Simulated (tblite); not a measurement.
**BNH₂: single-point calculation**

- system: BNH₂, multiplicity 5, SMILES B[N]
- method: GFN2-xTB, U-SCC, GB solvent (tblite 0.8.0)

The geometry is that of the parent species in another charge or spin state. The geometry comes from this level: GFN2-xTB.

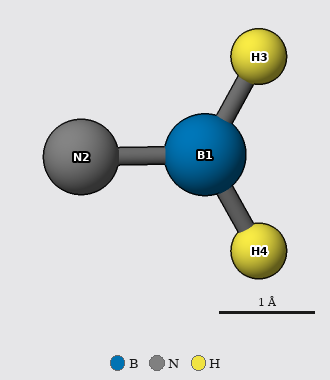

Figure 1. The structure (ball-and-stick view, seen at an oblique angle; atoms are numbered from 1 in the order of the input). Bond lengths as drawn: B–H 1.18 Å and B–N 1.31 Å.

## Input file (xtb_job.py)
```python
import json
import numpy as np
from ase import Atom, Atoms
from tblite.ase import TBLite
from ase.units import kcal, mol as mol_
from ase.units import Debye

system = Atoms([
    Atom("B", (-0.035750, 0.006580, -0.023930)),
    Atom("N", (1.041780, -0.191660, 0.697680)),
    Atom("H", (-1.056920, -0.473990, 0.334600)),
    Atom("H", (0.050890, 0.659060, -1.008340)),
])
start = system.get_positions()

system.calc = TBLite(
    method="GFN2-xTB",
    multiplicity=5,
    spin_polarization=1.0,
    solvation=("gb", 32.7, "still"),
)
print(f"E: {system.get_potential_energy() / (kcal / mol_):.6f} kcal/mol")
print(f"Dipole: {np.linalg.norm(system.get_dipole_moment()) / Debye:.4f} D")
for a, q in zip(system, system.get_charges()):
    print(f"{a.symbol}{a.index + 1} {q:+.4f}")
json.dump(dict(energy=system.get_potential_energy(), forces=system.get_forces().tolist(), dipole=system.get_dipole_moment().tolist(), charges=system.get_charges().tolist(),
               symbols=system.get_chemical_symbols(), start=start.tolist(), final=system.positions.tolist()), open("results.json", "w"))
```

Hardware: 1 thread of Arm Neoverse V1, 24 GiB of memory available, shared host.

Command:
```bash
python xtb_job.py
```

## What the program printed
```
------------------------------------------------------------
  cycle        total energy    energy error   density error
------------------------------------------------------------
      1     -4.765191221639  -4.8261876E+00   3.8782122E-01
      2     -4.814857994353  -4.9666773E-02   2.8596104E-01
      3     -4.815503581238  -6.4558689E-04   1.1832635E-01
      4     -4.825485190029  -9.9816088E-03   3.7790796E-02
      5     -4.830340959071  -4.8557690E-03   2.0779959E-02
      6     -4.828906116109   1.4348430E-03   2.0360542E-02
      7     -4.831446136497  -2.5400204E-03   2.5171244E-03
      8     -4.831450413369  -4.2768723E-06   1.7810778E-03
      9     -4.831458013695  -7.6003254E-06   2.3063960E-04
     10     -4.831457987092   2.6602928E-08   1.2388902E-04
     11     -4.831458035501  -4.8408745E-08   3.7129668E-05
     12     -4.831458042676  -7.1751511E-09   1.5366895E-05
------------------------------------------------------------

 total:                                   0.002 sec
E: -3031.785694 kcal/mol
Dipole: 0.3355 D
B1 +0.0352
N2 -0.0606
H3 +0.0127
H4 +0.0127
```

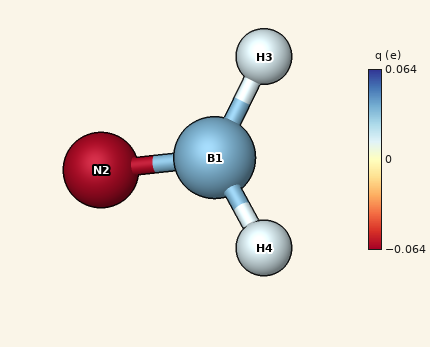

Figure 2. Mulliken charges, as the colour of each atom (ball-and-stick view, seen at a tilt; atoms are numbered from 1 in the order of the input). By element: B +0.04, N −0.06 and H +0.01 e.

## Summary

| quantity | value |
| --- | --- |
| outcome | converged |
| total energy | −4.831458 hartree |
| largest force | 10.738 eV/Å |
| dipole moment | 0.34 D |
| peak memory | 0.11 GiB |

Timing: the tblite run behind this (4 atoms in its input) took 0.18 s of wall time on one thread of Arm Neoverse V1. The machine was shared, so the time is rough.
